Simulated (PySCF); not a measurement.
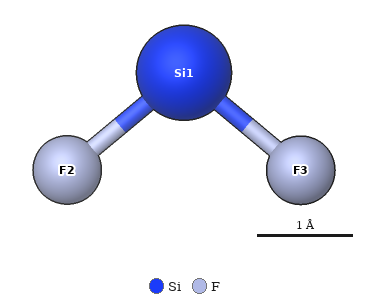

The input geometry (ball-and-stick view, seen on its broad side; atoms are numbered from 1 in the order of the input).

Geometry relaxation of SiF2

System: SiF2.
Method: RKS PBE0-D4/def2-TZVP, density fitting (PySCF 2.14.0).

## The input
```python
import json, numpy as np
from pyscf import gto, scf, dft, mp, cc
EV, BOHR = 27.211386245988, 0.529177210903
mol = gto.M(atom="""
Si -1.102963 1.860525 0.203036
F -2.163410 0.819058 0.802774
F -1.233654 1.541765 -1.362498
""", basis="def2-tzvp", charge=0, spin=0, max_memory=7225, verbose=0)
def mean_field(mol, dm=None):
    mf = dft.RKS(mol, xc="pbe0").density_fit()
    mf.conv_tol = 1e-9; mf.grids.level = 4
    mf.kernel(dm0=dm)
    if not mf.converged: mf = mf.newton().run(mf.mo_coeff, mf.mo_occ)
    assert mf.converged
    return mf
def d4(mol):
    from pyscf.dispersion.dftd4 import DFTD4Dispersion
    real = gto.M(atom=[(mol.atom_pure_symbol(i), mol.atom_coord(i)) for i in range(3)], unit='B', charge=mol.charge, spin=None, basis='def2-svp', verbose=0)
    r = DFTD4Dispersion(real, xc="pbe0", atm=True).get_dispersion(grad=True); return r["energy"], r["gradient"]
def energy_and_gradient(mol, dm=None):
    mf = mean_field(mol, dm); e, g = d4(mol)
    return mf, (mf.e_tot + e) * EV, (mf.nuc_grad_method().kernel()[:3] + g) * EV / BOHR
out = {}
# rational-function steps on a BFGS-updated Hessian; the first Hessian (eV/A^2) comes from GFN2-xTB
H = np.load("h0.npy"); x = mol.atom_coords(unit="A").ravel(); dm = old = None; trust = 0.2; steps = []
for it in range(90):
    mol.set_geom_(x.reshape(-1, 3), unit="A"); mf, e, g = energy_and_gradient(mol, dm); g = g.ravel(); dm = mf.make_rdm1()
    print(f"relax step {it + 1}: E = {e:.6f} eV, largest force component {abs(g).max():.4f} eV/A", flush=True); steps.append([e, x.reshape(-1, 3).tolist(), (-g).reshape(-1, 3).tolist()])
    if abs(g).max() < 0.008: out['converged'] = True; break
    if old is not None:
        s, z = x - old[0], g - old[1]
        if s @ z > 1e-8: H = H + np.outer(z, z) / (s @ z) - np.outer(H @ s, H @ s) / (s @ H @ s)
        trust = max(0.03, trust / 2) if e > old[2] + 1e-4 else min(0.35, trust * 1.3)
    w, V = np.linalg.eigh(H); w = np.maximum(abs(w), 0.08); f = V.T @ g; M = np.diag(np.append(w, 0.0)); M[-1, :-1] = M[:-1, -1] = f
    dx = V @ (-f / (w - np.linalg.eigvalsh(M)[0])); big = np.linalg.norm(dx.reshape(-1, 3), axis=1).max(); dx *= min(1, trust / big)
    old = (x, g, e); x = x + dx
out.update(energy=e, forces=steps[-1][2], positions=steps[-1][1], steps=steps)
out['s2'] = mf.spin_square()[0]; out['nelec'] = mol.nelec
print(f"Total energy {out['energy']:.6f} eV, <S^2> {out['s2']:.4f}")
json.dump(out, open("out.json", "w"), default=float)
```

Hardware: 4 threads of Intel Xeon @ 2.90GHz, 163 GiB of memory available, shared host.

Launched with:
```bash
OMP_NUM_THREADS=4 python run.py
```

## The program's output
```
relax step 1: E = -13308.035225 eV, largest force component 0.0453 eV/A
relax step 2: E = -13308.035300 eV, largest force component 0.0032 eV/A
Total energy -13308.035300 eV, <S^2> 0.0000
```

## Trajectory as extended XYZ (Å, eV, eV/Å), 2 frames, from step=1 to step=2
```
3
Properties=species:S:1:pos:R:3:forces:R:3 step=1 energy=-13308.03522
Si   -1.1030    1.8605    0.2030   -0.0368  -0.0427  -0.0356
F    -2.1634    0.8191    0.8028    0.0287   0.0289  -0.0079
F    -1.2337    1.5418   -1.3625    0.0079   0.0131   0.0453
3
Properties=species:S:1:pos:R:3:forces:R:3 step=2 energy=-13308.03530
Si   -1.1041    1.8595    0.2045    0.0015   0.0019   0.0030
F    -2.1583    0.8218    0.8182    0.0017   0.0010  -0.0021
F    -1.2398    1.5309   -1.3570   -0.0026  -0.0032   0.0012
```

## Summary

| quantity | value |
| --- | --- |
| outcome | converged |
| total energy | −13308.0353 eV |
| largest force (length of the vector) at the end | 0.004 eV/Å |
| wall time | 8.4 s (CPU time 25 s) |
| peak memory | 0.94 GiB |
